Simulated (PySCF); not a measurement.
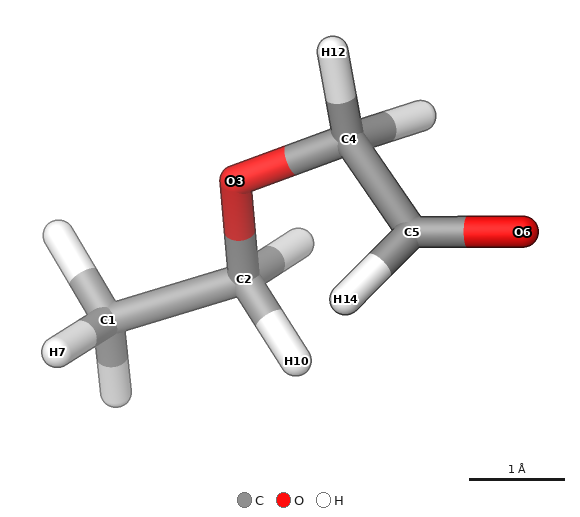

Starting structure of C4H8O2. A stick model, seen from a free direction.

The start comes from GFN2-xTB. Its atoms were then displaced at random by about 0.01 Å.

Computed with PBE0-D3(BJ)/def2-SVP geometry optimisation, gas phase in PySCF 2.14.0, density-fitted response routines.

```xyz
14

C     1.9849   -0.6632    0.7518
C     0.5037   -0.2100    0.6925
O     0.2967    0.5803   -0.4757
C    -0.9731    1.0119   -0.6421
C    -1.9354   -0.0916   -1.1267
O    -3.1314   -0.0510   -1.0486
H     2.2190   -1.2222   -0.1354
H     2.6242    0.2419    0.7686
H     2.1380   -1.2339    1.6539
H    -0.1541   -1.0871    0.6809
H     0.2426    0.3841    1.5953
H    -0.9757    1.7756   -1.4175
H    -1.4378    1.4815    0.2662
H    -1.4087   -0.9315   -1.5708
```

> Predict the outcome.

H14 moves most after the best rigid fit: 0.049 Å. Largest moves by element: H 0.049 Å, C 0.041 Å, O 0.023 Å. Among the contacts that change: C1–C2 1.550 → 1.508 Å, C5–H14 1.086 → 1.124 Å, O3–C4 1.351 → 1.389 Å, C4–C5 1.542 → 1.515 Å. Bond angles that change, for instance: H7–C1–H9 112.6° → 108.5°, C2–C1–H8 108.2° → 110.4°. After 7 geometry steps the energy has fallen by 0.131 eV. Cost: 38 s on 1 thread of Intel(R) Xeon(R) CPU @ 2.60GHz, with other jobs on the host.

Final geometry:

```xyz
14

C     1.9526   -0.6395    0.7450
C     0.5130   -0.1947    0.6950
O     0.3127    0.5707   -0.4681
C    -0.9971    1.0037   -0.6299
C    -1.9215   -0.0888   -1.1275
O    -3.1184   -0.0406   -1.0652
H     2.1963   -1.2589   -0.1307
H     2.6228    0.2326    0.7439
H     2.1449   -1.2278    1.6540
H    -0.1641   -1.0743    0.7052
H     0.2564    0.4083    1.5901
H    -0.9967    1.7939   -1.4020
H    -1.4289    1.4503    0.2882
H    -1.3791   -0.9498   -1.6058
```
